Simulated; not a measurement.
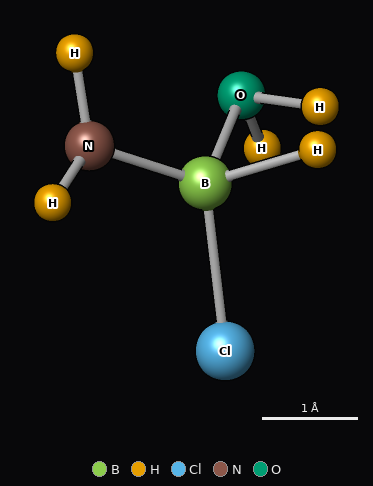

Figure 1. The starting structure (ball-and-stick view, seen at a tilt). Bond lengths as drawn: B–Cl 1.82 Å, B–H 1.39 Å, B–N 1.43 Å, B–O 1.57 Å, H–N 1.01 Å and H–O 0.97 to 1.22 Å.

## BNH₅ClO: molecular dynamics (part 1 of 3)

BNH₅ClO, computed with RKS PBE0-D4/6-31G*.

It belongs to a series of runs on one base structure; here: dynamics from the highest image of the converged band.

## Output
```
Engine: dft, aarch64-unknown-linux-gnu
Functional definition: PBE0
  parameter a = 0.25
  parameter kappa = 0.804
  parameter beta = 0.06672455060314922
  exchange = (1 - a)*pbe_x(kappa = kappa, mu = beta*pi^2/3) + a*exact_x
  correlation = pbe_c(beta = beta)
824 factors; integrals over basis functions are off by at most 4.6e-4 eV
mean field evaluation 1: about -16802.3529 eV, gradient 5.8e1 eV
mean field evaluation 2: about -16795.6571 eV, gradient 8.0e1 eV
mean field evaluation 4: about -16808.4113 eV, gradient 2.7e0 eV
mean field evaluation 8: about -16808.4394 eV, gradient 5.2e-2 eV
mean field -16808.43939854 eV, -617.6987547270 hartree, gradient 1.2e-5 eV, S^2 0.000000; 0 other end points of the search recorded, 0 dependent functions left out
the calculation of the forces begins
reference -16808.43941686 eV, -617.6987554000 hartree; 21, 21 occupied and 53, 53 virtual orbitals, 824 factors
md step     0: t =     0.00 fs  T =   300.0 K  F+E_penalty+E_count = -16808.56957437 eV  E_kin = 0.271446 eV  conserved = -16808.29812837 eV  (25 SCF iters)
these checks for a lower state are left out or cut short: starts, cluster_reference, orbital_swaps, neighbouring_geometries, increment
824 factors; integrals over basis functions are off by at most 4.6e-4 eV
mean field evaluation 16: about -16808.4151 eV, gradient 1.1e0 eV
mean field -16808.43237059 eV, -617.6984964546 hartree, gradient 6.2e-6 eV, S^2 0.000000; 0 other end points of the search recorded, 0 dependent functions left out
the calculation of the forces begins
reference -16808.43238896 eV, -617.6984971296 hartree; 21, 21 occupied and 53, 53 virtual orbitals, 824 factors
md step     1: t =     0.50 fs  T =   292.7 K  F+E_penalty+E_count = -16808.56276383 eV  E_kin = 0.264796 eV  conserved = -16808.29796747 eV  (30 SCF iters, 3 dispersion substeps)
[... from here on the SCF iterations and repeated set-up lines of each step are left out, up to the last step ...]
md step     2: t =     1.00 fs  T =   274.3 K  F+E_penalty+E_count = -16808.54573102 eV  E_kin = 0.248177 eV  conserved = -16808.29755442 eV  (30 SCF iters, 3 dispersion substeps)
md step     3: t =     1.50 fs  T =   251.7 K  F+E_penalty+E_count = -16808.52483499 eV  E_kin = 0.227753 eV  conserved = -16808.29708213 eV  (30 SCF iters, 3 dispersion substeps)
md step     4: t =     2.00 fs  T =   232.7 K  F+E_penalty+E_count = -16808.50731574 eV  E_kin = 0.210523 eV  conserved = -16808.29679297 eV  (30 SCF iters, 3 dispersion substeps)
md step     5: t =     2.50 fs  T =   221.9 K  F+E_penalty+E_count = -16808.49762700 eV  E_kin = 0.200798 eV  conserved = -16808.29682876 eV  (29 SCF iters, 3 dispersion substeps)
md step     6: t =     3.00 fs  T =   219.0 K  F+E_penalty+E_count = -16808.49530295 eV  E_kin = 0.198168 eV  conserved = -16808.29713480 eV  (30 SCF iters, 3 dispersion substeps)
md step     7: t =     3.50 fs  T =   219.1 K  F+E_penalty+E_count = -16808.49574830 eV  E_kin = 0.198239 eV  conserved = -16808.29750931 eV  (30 SCF iters, 3 dispersion substeps)
md step     8: t =     4.00 fs  T =   216.1 K  F+E_penalty+E_count = -16808.49325425 eV  E_kin = 0.195509 eV  conserved = -16808.29774488 eV  (30 SCF iters, 3 dispersion substeps)
md step     9: t =     4.50 fs  T =   206.1 K  F+E_penalty+E_count = -16808.48418192 eV  E_kin = 0.186446 eV  conserved = -16808.29773549 eV  (30 SCF iters, 3 dispersion substeps)
md step    10: t =     5.00 fs  T =   189.2 K  F+E_penalty+E_count = -16808.46866805 eV  E_kin = 0.171173 eV  conserved = -16808.29749551 eV  (30 SCF iters, 3 dispersion substeps)
md step    11: t =     5.50 fs  T =   169.5 K  F+E_penalty+E_count = -16808.45046362 eV  E_kin = 0.153337 eV  conserved = -16808.29712682 eV  (30 SCF iters, 3 dispersion substeps)
md step    12: t =     6.00 fs  T =   153.1 K  F+E_penalty+E_count = -16808.43534949 eV  E_kin = 0.138573 eV  conserved = -16808.29677641 eV  (30 SCF iters, 3 dispersion substeps)
md step    13: t =     6.50 fs  T =   146.1 K  F+E_penalty+E_count = -16808.42880976 eV  E_kin = 0.132221 eV  conserved = -16808.29658923 eV  (30 SCF iters, 3 dispersion substeps)
md step    14: t =     7.00 fs  T =   151.5 K  F+E_penalty+E_count = -16808.43375321 eV  E_kin = 0.137102 eV  conserved = -16808.29665114 eV  (30 SCF iters, 3 dispersion substeps)
md step    15: t =     7.50 fs  T =   168.3 K  F+E_penalty+E_count = -16808.44918108 eV  E_kin = 0.152236 eV  conserved = -16808.29694490 eV  (30 SCF iters, 3 dispersion substeps)
md step    16: t =     8.00 fs  T =   191.3 K  F+E_penalty+E_count = -16808.47046626 eV  E_kin = 0.173114 eV  conserved = -16808.29735187 eV  (26 SCF iters, 3 dispersion substeps)
md step    17: t =     8.50 fs  T =   213.9 K  F+E_penalty+E_count = -16808.49120986 eV  E_kin = 0.193508 eV  conserved = -16808.29770198 eV  (30 SCF iters, 3 dispersion substeps)
md step    18: t =     9.00 fs  T =   230.0 K  F+E_penalty+E_count = -16808.50591021 eV  E_kin = 0.208069 eV  conserved = -16808.29784139 eV  (30 SCF iters, 3 dispersion substeps)
md step    19: t =     9.50 fs  T =   237.3 K  F+E_penalty+E_count = -16808.51237755 eV  E_kin = 0.214685 eV  conserved = -16808.29769246 eV  (29 SCF iters, 3 dispersion substeps)
md step    20: t =    10.00 fs  T =   238.3 K  F+E_penalty+E_count = -16808.51292184 eV  E_kin = 0.215622 eV  conserved = -16808.29730016 eV  (29 SCF iters, 3 dispersion substeps)
md step    21: t =    10.50 fs  T =   239.6 K  F+E_penalty+E_count = -16808.51361770 eV  E_kin = 0.216778 eV  conserved = -16808.29683946 eV  (29 SCF iters, 3 dispersion substeps)
md step    22: t =    11.00 fs  T =   248.7 K  F+E_penalty+E_count = -16808.52159737 eV  E_kin = 0.225052 eV  conserved = -16808.29654515 eV  (29 SCF iters, 3 dispersion substeps)
md step    23: t =    11.50 fs  T =   270.7 K  F+E_penalty+E_count = -16808.54148899 eV  E_kin = 0.244917 eV  conserved = -16808.29657215 eV  (29 SCF iters, 3 dispersion substeps)
md step    24: t =    12.00 fs  T =   305.3 K  F+E_penalty+E_count = -16808.57309044 eV  E_kin = 0.276204 eV  conserved = -16808.29688608 eV  (29 SCF iters, 3 dispersion substeps)
md step    25: t =    12.50 fs  T =   347.7 K  F+E_penalty+E_count = -16808.61187485 eV  E_kin = 0.314584 eV  conserved = -16808.29729059 eV  (29 SCF iters, 3 dispersion substeps)
md step    26: t =    13.00 fs  T =   391.7 K  F+E_penalty+E_count = -16808.65195450 eV  E_kin = 0.354392 eV  conserved = -16808.29756267 eV  (29 SCF iters, 3 dispersion substeps)
md step    27: t =    13.50 fs  T =   433.2 K  F+E_penalty+E_count = -16808.68951954 eV  E_kin = 0.391946 eV  conserved = -16808.29757350 eV  (29 SCF iters, 3 dispersion substeps)
md step    28: t =    14.00 fs  T =   472.5 K  F+E_penalty+E_count = -16808.72488882 eV  E_kin = 0.427564 eV  conserved = -16808.29732433 eV  (29 SCF iters, 3 dispersion substeps)
md step    29: t =    14.50 fs  T =   514.6 K  F+E_penalty+E_count = -16808.76251436 eV  E_kin = 0.465591 eV  conserved = -16808.29692346 eV  (29 SCF iters, 3 dispersion substeps)
md step    30: t =    15.00 fs  T =   566.6 K  F+E_penalty+E_count = -16808.80924556 eV  E_kin = 0.512704 eV  conserved = -16808.29654138 eV  (29 SCF iters, 3 dispersion substeps)
md step    31: t =    15.50 fs  T =   635.7 K  F+E_penalty+E_count = -16808.87157375 eV  E_kin = 0.575219 eV  conserved = -16808.29635474 eV  (29 SCF iters, 3 dispersion substeps)
md step    32: t =    16.00 fs  T =   725.4 K  F+E_penalty+E_count = -16808.95281002 eV  E_kin = 0.656334 eV  conserved = -16808.29647599 eV  (29 SCF iters, 3 dispersion substeps)
md step    33: t =    16.50 fs  T =   833.8 K  F+E_penalty+E_count = -16809.05132095 eV  E_kin = 0.754425 eV  conserved = -16808.29689569 eV  (29 SCF iters, 3 dispersion substeps)
md step    34: t =    17.00 fs  T =   954.0 K  F+E_penalty+E_count = -16809.16070229 eV  E_kin = 0.863227 eV  conserved = -16808.29747499 eV  (25 SCF iters, 3 dispersion substeps)
md step    35: t =    17.50 fs  T =  1076.4 K  F+E_penalty+E_count = -16809.27197179 eV  E_kin = 0.973970 eV  conserved = -16808.29800130 eV  (29 SCF iters, 3 dispersion substeps)
md step    36: t =    18.00 fs  T =  1192.1 K  F+E_penalty+E_count = -16809.37689976 eV  E_kin = 1.078621 eV  conserved = -16808.29827856 eV  (29 SCF iters, 3 dispersion substeps)
md step    37: t =    18.50 fs  T =  1296.2 K  F+E_penalty+E_count = -16809.47107582 eV  E_kin = 1.172862 eV  conserved = -16808.29821408 eV  (29 SCF iters, 3 dispersion substeps)
md step    38: t =    19.00 fs  T =  1389.8 K  F+E_penalty+E_count = -16809.55538606 eV  E_kin = 1.257515 eV  conserved = -16808.29787079 eV  (29 SCF iters, 3 dispersion substeps)
md step    39: t =    19.50 fs  T =  1478.3 K  F+E_penalty+E_count = -16809.63505795 eV  E_kin = 1.337595 eV  conserved = -16808.29746265 eV  (29 SCF iters, 3 dispersion substeps)
md step    40: t =    20.00 fs  T =  1568.4 K  F+E_penalty+E_count = -16809.71635765 eV  E_kin = 1.419094 eV  conserved = -16808.29726366 eV  (29 SCF iters, 3 dispersion substeps)
md step    41: t =    20.50 fs  T =  1663.3 K  F+E_penalty+E_count = -16809.80239776 eV  E_kin = 1.504949 eV  conserved = -16808.29744847 eV  (29 SCF iters, 3 dispersion substeps)
md step    42: t =    21.00 fs  T =  1760.0 K  F+E_penalty+E_count = -16809.89049075 eV  E_kin = 1.592524 eV  conserved = -16808.29796626 eV  (29 SCF iters, 3 dispersion substeps)
md step    43: t =    21.50 fs  T =  1850.5 K  F+E_penalty+E_count = -16809.97290680 eV  E_kin = 1.674348 eV  conserved = -16808.29855914 eV  (29 SCF iters, 3 dispersion substeps)
md step    44: t =    22.00 fs  T =  1925.1 K  F+E_penalty+E_count = -16810.04076083 eV  E_kin = 1.741843 eV  conserved = -16808.29891752 eV  (29 SCF iters, 3 dispersion substeps)
md step    45: t =    22.50 fs  T =  1978.1 K  F+E_penalty+E_count = -16810.08871723 eV  E_kin = 1.789858 eV  conserved = -16808.29885894 eV  (29 SCF iters, 3 dispersion substeps)
md step    46: t =    23.00 fs  T =  2010.7 K  F+E_penalty+E_count = -16810.11778986 eV  E_kin = 1.819364 eV  conserved = -16808.29842593 eV  (28 SCF iters, 3 dispersion substeps)
md step    47: t =    23.50 fs  T =  2030.1 K  F+E_penalty+E_count = -16810.13470106 eV  E_kin = 1.836842 eV  conserved = -16808.29785874 eV  (28 SCF iters, 3 dispersion substeps)
md step    48: t =    24.00 fs  T =  2045.5 K  F+E_penalty+E_count = -16810.14823494 eV  E_kin = 1.850792 eV  conserved = -16808.29744281 eV  (28 SCF iters, 3 dispersion substeps)
md step    49: t =    24.50 fs  T =  2064.0 K  F+E_penalty+E_count = -16810.16490132 eV  E_kin = 1.867576 eV  conserved = -16808.29732580 eV  (28 SCF iters, 3 dispersion substeps)
md step    50: t =    25.00 fs  T =  2087.9 K  F+E_penalty+E_count = -16810.18665869 eV  E_kin = 1.889212 eV  conserved = -16808.29744661 eV  (28 SCF iters, 3 dispersion substeps)
md step    51: t =    25.50 fs  T =  2115.4 K  F+E_penalty+E_count = -16810.21173465 eV  E_kin = 1.914099 eV  conserved = -16808.29763553 eV  (28 SCF iters, 3 dispersion substeps)
md step    52: t =    26.00 fs  T =  2143.4 K  F+E_penalty+E_count = -16810.23717628 eV  E_kin = 1.939425 eV  conserved = -16808.29775129 eV  (25 SCF iters, 3 dispersion substeps)
md step    53: t =    26.50 fs  T =  2169.9 K  F+E_penalty+E_count = -16810.26107889 eV  E_kin = 1.963338 eV  conserved = -16808.29774132 eV  (28 SCF iters, 3 dispersion substeps)
md step    54: t =    27.00 fs  T =  2194.8 K  F+E_penalty+E_count = -16810.28351710 eV  E_kin = 1.985901 eV  conserved = -16808.29761581 eV  (29 SCF iters, 3 dispersion substeps)
md step    55: t =    27.50 fs  T =  2220.4 K  F+E_penalty+E_count = -16810.30644261 eV  E_kin = 2.009030 eV  conserved = -16808.29741299 eV  (29 SCF iters, 3 dispersion substeps)
md step    56: t =    28.00 fs  T =  2250.0 K  F+E_penalty+E_count = -16810.33304285 eV  E_kin = 2.035846 eV  conserved = -16808.29719681 eV  (29 SCF iters, 3 dispersion substeps)
md step    57: t =    28.50 fs  T =  2287.3 K  F+E_penalty+E_count = -16810.36664698 eV  E_kin = 2.069580 eV  conserved = -16808.29706663 eV  (29 SCF iters, 3 dispersion substeps)
md step    58: t =    29.00 fs  T =  2334.2 K  F+E_penalty+E_count = -16810.40913223 eV  E_kin = 2.112003 eV  conserved = -16808.29712910 eV  (29 SCF iters, 3 dispersion substeps)
md step    59: t =    29.50 fs  T =  2389.3 K  F+E_penalty+E_count = -16810.45934319 eV  E_kin = 2.161926 eV  conserved = -16808.29741695 eV  (29 SCF iters, 3 dispersion substeps)
md step    60: t =    30.00 fs  T =  2447.8 K  F+E_penalty+E_count = -16810.51268991 eV  E_kin = 2.214856 eV  conserved = -16808.29783349 eV  (29 SCF iters, 3 dispersion substeps)
md step    61: t =    30.50 fs  T =  2502.6 K  F+E_penalty+E_count = -16810.56261946 eV  E_kin = 2.264406 eV  conserved = -16808.29821362 eV  (29 SCF iters, 3 dispersion substeps)
md step    62: t =    31.00 fs  T =  2547.1 K  F+E_penalty+E_count = -16810.60306960 eV  E_kin = 2.304627 eV  conserved = -16808.29844212 eV  (29 SCF iters, 3 dispersion substeps)
md step    63: t =    31.50 fs  T =  2577.0 K  F+E_penalty+E_count = -16810.63024048 eV  E_kin = 2.331737 eV  conserved = -16808.29850371 eV  (29 SCF iters, 3 dispersion substeps)
md step    64: t =    32.00 fs  T =  2591.2 K  F+E_penalty+E_count = -16810.64297275 eV  E_kin = 2.344552 eV  conserved = -16808.29842053 eV  (29 SCF iters, 3 dispersion substeps)
md step    65: t =    32.50 fs  T =  2590.7 K  F+E_penalty+E_count = -16810.64236439 eV  E_kin = 2.344123 eV  conserved = -16808.29824089 eV  (29 SCF iters, 3 dispersion substeps)
md step    66: t =    33.00 fs  T =  2578.5 K  F+E_penalty+E_count = -16810.63111303 eV  E_kin = 2.333095 eV  conserved = -16808.29801849 eV  (29 SCF iters, 3 dispersion substeps)
md step    67: t =    33.50 fs  T =  2558.4 K  F+E_penalty+E_count = -16810.61271584 eV  E_kin = 2.314902 eV  conserved = -16808.29781399 eV  (29 SCF iters, 3 dispersion substeps)
md step    68: t =    34.00 fs  T =  2534.1 K  F+E_penalty+E_count = -16810.59053410 eV  E_kin = 2.292859 eV  conserved = -16808.29767463 eV  (29 SCF iters, 3 dispersion substeps)
md step    69: t =    34.50 fs  T =  2508.1 K  F+E_penalty+E_count = -16810.56700363 eV  E_kin = 2.269382 eV  conserved = -16808.29762166 eV  (29 SCF iters, 3 dispersion substeps)
md step    70: t =    35.00 fs  T =  2481.8 K  F+E_penalty+E_count = -16810.54320525 eV  E_kin = 2.245549 eV  conserved = -16808.29765648 eV  (25 SCF iters, 3 dispersion substeps)
md step    71: t =    35.50 fs  T =  2454.7 K  F+E_penalty+E_count = -16810.51879440 eV  E_kin = 2.221038 eV  conserved = -16808.29775656 eV  (29 SCF iters, 3 dispersion substeps)
md step    72: t =    36.00 fs  T =  2425.3 K  F+E_penalty+E_count = -16810.49235914 eV  E_kin = 2.194496 eV  conserved = -16808.29786270 eV  (29 SCF iters, 3 dispersion substeps)
md step    73: t =    36.50 fs  T =  2392.2 K  F+E_penalty+E_count = -16810.46236726 eV  E_kin = 2.164494 eV  conserved = -16808.29787344 eV  (29 SCF iters, 3 dispersion substeps)
md step    74: t =    37.00 fs  T =  2355.1 K  F+E_penalty+E_count = -16810.42865667 eV  E_kin = 2.130944 eV  conserved = -16808.29771253 eV  (29 SCF iters, 3 dispersion substeps)
md step    75: t =    37.50 fs  T =  2316.8 K  F+E_penalty+E_count = -16810.39363648 eV  E_kin = 2.096248 eV  conserved = -16808.29738861 eV  (29 SCF iters, 3 dispersion substeps)
md step    76: t =    38.00 fs  T =  2282.2 K  F+E_penalty+E_count = -16810.36204663 eV  E_kin = 2.064988 eV  conserved = -16808.29705882 eV  (29 SCF iters, 3 dispersion substeps)
md step    77: t =    38.50 fs  T =  2256.4 K  F+E_penalty+E_count = -16810.33858547 eV  E_kin = 2.041632 eV  conserved = -16808.29695299 eV  (29 SCF iters, 3 dispersion substeps)
md step    78: t =    39.00 fs  T =  2240.6 K  F+E_penalty+E_count = -16810.32456889 eV  E_kin = 2.027380 eV  conserved = -16808.29718923 eV  (29 SCF iters, 3 dispersion substeps)
md step    79: t =    39.50 fs  T =  2231.0 K  F+E_penalty+E_count = -16810.31627338 eV  E_kin = 2.018627 eV  conserved = -16808.29764644 eV  (29 SCF iters, 3 dispersion substeps)
md step    80: t =    40.00 fs  T =  2220.1 K  F+E_penalty+E_count = -16810.30678731 eV  E_kin = 2.008753 eV  conserved = -16808.29803427 eV  (29 SCF iters, 3 dispersion substeps)
md step    81: t =    40.50 fs  T =  2201.8 K  F+E_penalty+E_count = -16810.29031070 eV  E_kin = 1.992195 eV  conserved = -16808.29811555 eV  (29 SCF iters, 3 dispersion substeps)
md step    82: t =    41.00 fs  T =  2174.8 K  F+E_penalty+E_count = -16810.26570763 eV  E_kin = 1.967842 eV  conserved = -16808.29786514 eV  (29 SCF iters, 3 dispersion substeps)
md step    83: t =    41.50 fs  T =  2143.5 K  F+E_penalty+E_count = -16810.23694916 eV  E_kin = 1.939500 eV  conserved = -16808.29744947 eV  (29 SCF iters, 3 dispersion substeps)
md step    84: t =    42.00 fs  T =  2114.9 K  F+E_penalty+E_count = -16810.21065358 eV  E_kin = 1.913564 eV  conserved = -16808.29708947 eV  (29 SCF iters, 3 dispersion substeps)
md step    85: t =    42.50 fs  T =  2095.2 K  F+E_penalty+E_count = -16810.19271408 eV  E_kin = 1.895785 eV  conserved = -16808.29692926 eV  (29 SCF iters, 3 dispersion substeps)
md step    86: t =    43.00 fs  T =  2087.7 K  F+E_penalty+E_count = -16810.18600337 eV  E_kin = 1.889013 eV  conserved = -16808.29699067 eV  (29 SCF iters, 3 dispersion substeps)
md step    87: t =    43.50 fs  T =  2091.8 K  F+E_penalty+E_count = -16810.18990092 eV  E_kin = 1.892689 eV  conserved = -16808.29721148 eV  (29 SCF iters, 3 dispersion substeps)
md step    88: t =    44.00 fs  T =  2104.0 K  F+E_penalty+E_count = -16810.20119389 eV  E_kin = 1.903701 eV  conserved = -16808.29749241 eV  (25 SCF iters, 3 dispersion substeps)
md step    89: t =    44.50 fs  T =  2119.6 K  F+E_penalty+E_count = -16810.21561921 eV  E_kin = 1.917885 eV  conserved = -16808.29773404 eV  (29 SCF iters, 3 dispersion substeps)
md step    90: t =    45.00 fs  T =  2134.8 K  F+E_penalty+E_count = -16810.22945292 eV  E_kin = 1.931591 eV  conserved = -16808.29786164 eV  (29 SCF iters, 3 dispersion substeps)
md step    91: t =    45.50 fs  T =  2147.2 K  F+E_penalty+E_count = -16810.24069165 eV  E_kin = 1.942839 eV  conserved = -16808.29785236 eV  (29 SCF iters, 3 dispersion substeps)
md step    92: t =    46.00 fs  T =  2157.0 K  F+E_penalty+E_count = -16810.24941418 eV  E_kin = 1.951674 eV  conserved = -16808.29774045 eV  (29 SCF iters, 3 dispersion substeps)
md step    93: t =    46.50 fs  T =  2165.8 K  F+E_penalty+E_count = -16810.25724327 eV  E_kin = 1.959651 eV  conserved = -16808.29759231 eV  (29 SCF iters, 3 dispersion substeps)
```

Cost: the PBE0-D4/6-31G* dynamics run behind this (9 atoms in its input) needed 7.7 min of wall time on one thread of Arm Neoverse V2, with a peak memory of 0.16 GiB. Launch command: `dft run input.yaml --threads 1 --pin off --max-ram 2048MiB --backend cpu --events-out ev --progress --plain --runs-dir out`. The host was shared with other jobs. The program was a development build.
